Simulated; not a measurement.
## Electronic structure of AlF₂H₃O₂···H₂ in real space

```xyz
10

Al   -0.3698    0.6312    0.3764
H     0.5085   -1.9600   -1.3330
O    -0.9110   -0.0411   -1.1041
O    -1.2497    0.4718    1.8283
H     1.5922    1.0304    0.6745
F     0.6303    2.0802    0.2896
H     1.0227   -2.5262   -1.4302
F     1.4715    0.0327    0.8086
H    -0.5795    0.2418   -1.9699
H    -2.1152    0.0390    1.8599
```

All numbers below come from RKS PBE-D4/def2-SVP.

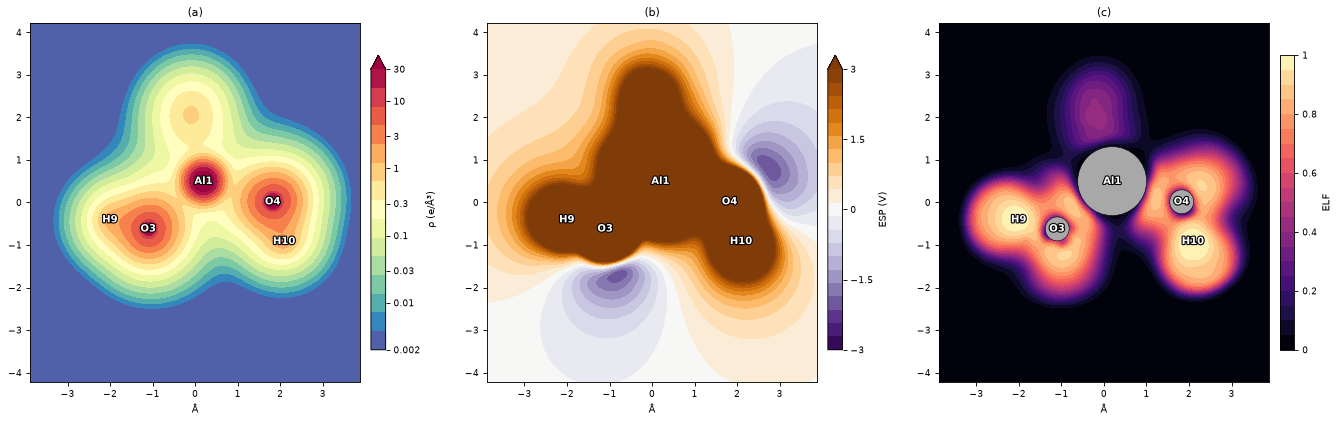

Figure 1. (a) electron density; (b) molecular electrostatic potential; (c) electron localisation function on the plane of atoms Al1, O4 and H10. Grey discs cover the atomic cores in the ELF map.

Question: Read the bonding off the picture.

Answer: Atoms in the plane: Al, O and H.
Al–O (1.71 Å): the density is about 0.84 e/Å³ at the midpoint; the ELF peaks at about 0.90 in the valence shell of O, 0.6 Å from its nucleus, and is about 0.40 at the midpoint.
O–H (0.97 Å): ρ is about 3.6 e/Å³ halfway; the ELF climbs to about 1 towards the hydrogen, as it does in any bond to H; a covalent bond by its length.
The ELF also peaks beside O3 and O4, away from the bonds: lone-pair regions.
Outside the dense part of the complex the potential is most negative (−2.1 V) near O4.

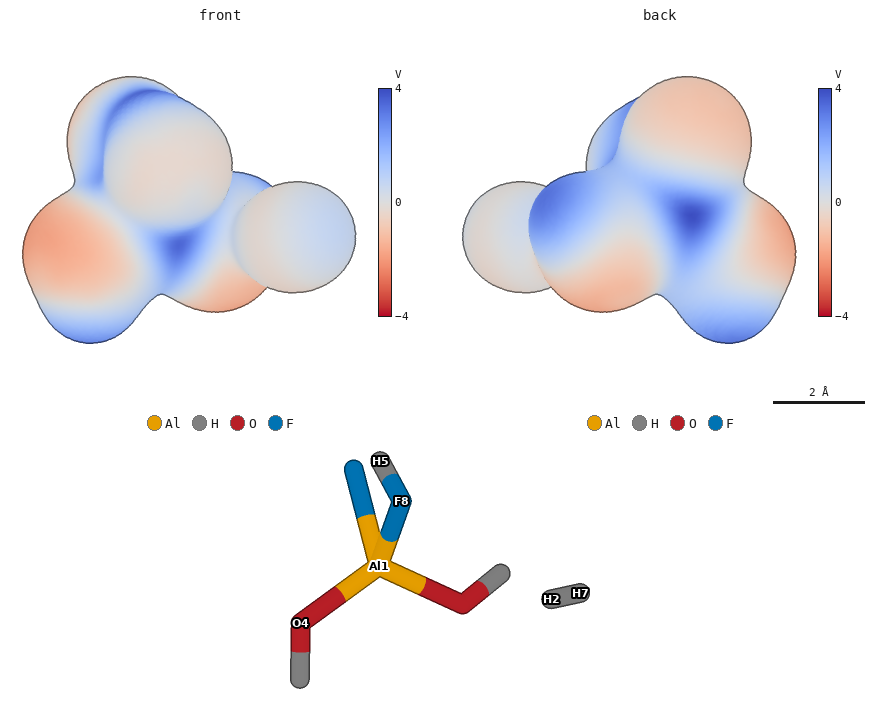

Figure 2. The electrostatic potential painted on the density surface at 0.004 e/bohr³, seen from the front and from behind; red is negative and blue positive. The bare structure is drawn below in the same view.

Question: Describe the electrostatic potential map.

Answer: The most negative region (about −1.8 V) lies over O4, the most positive (about +3.4 V) over Al1 and H5. O4 is a likely acceptor of a hydrogen bond.

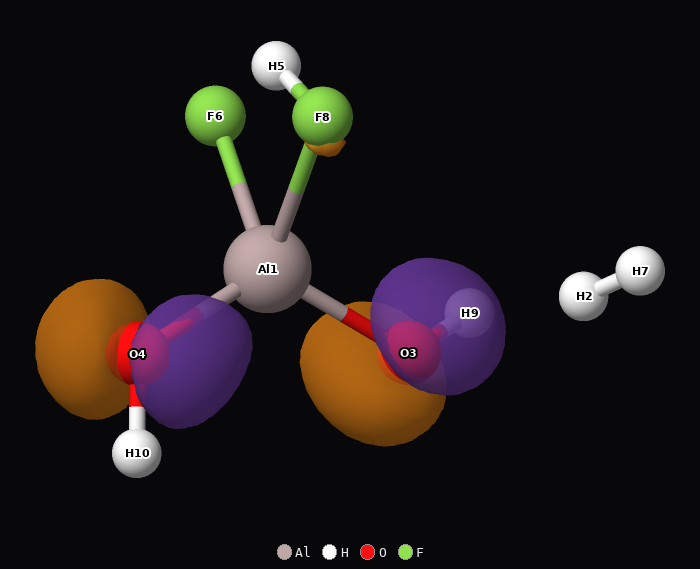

Figure 3. The HOMO−1 at ±0.2 Å⁻³ᐟ² (orange and purple are the two phases), seen across its widest extent.

Question: Where does this orbital lie, and at what energy?

Answer: Its weight (Hirshfeld) is mainly on O3 (about 45 %) and O4 (about 35 %); largely a combination of lone pairs on O3 and O4. Its energy is −7.33 eV.

The PBE-D4/def2-SVP relaxation behind this (10 atoms in its input) needed 35 s of wall time on 2 threads of Arm Neoverse N1, with a peak memory of 0.13 GiB. Command: `dft run input.yaml --threads 2 --pin off --max-ram 3072MiB --backend cpu --events-out ev --progress --plain --runs-dir out`. The host was shared, so the time is rough. The program was a development build.
